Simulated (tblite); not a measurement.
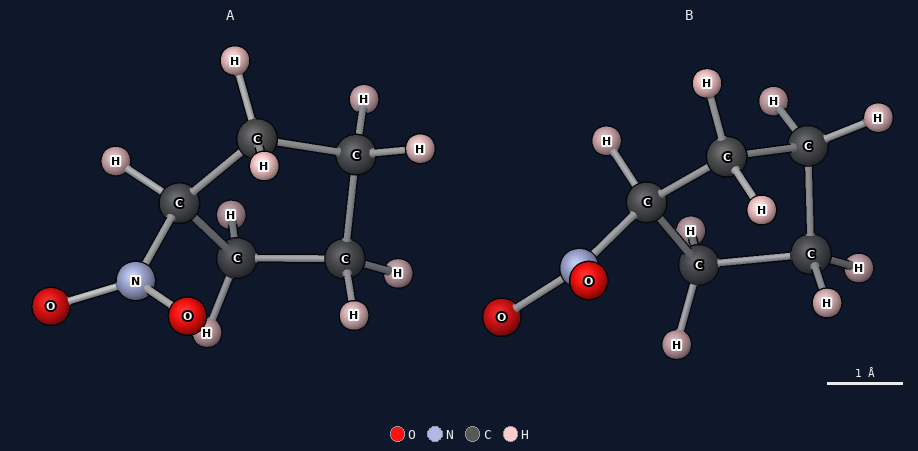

Two geometries of C$_{5}$H$_{9}$NO$_{2}$, drawn at one scale. One is the start of a relaxation, the other its converged end. A ball-and-stick model, seen from a free direction.

Computed with GFN2-xTB geometry optimisation, gas phase in tblite 0.8.0. 

Which one is relaxed?

Answer. Structure A is the relaxed one. An O atom moves most after the best rigid fit: 0.94 Å. By element the largest moves are O 0.94 Å, H 0.79 Å, C 0.33 Å, N 0.29 Å. Among the contacts that change: N–O 1.412 → 1.209 Å, C–N 1.428 → 1.482 Å, N–O 1.258 → 1.206 Å, C–C 1.484 → 1.533 Å. Bond angles that change, for instance: C–C–H 102.5° → 109.6°, C–C–C 99.0° → 106.0°, N–C–H 112.5° → 105.7°. Among other motions, torsion angles change about C–C by about 35°, C–N by about 35°, C–C by about 30°. Over 104 geometry steps the energy falls by 1.630 eV. The run took 0.47 s on 1 thread of Arm Neoverse V2, on a shared host.
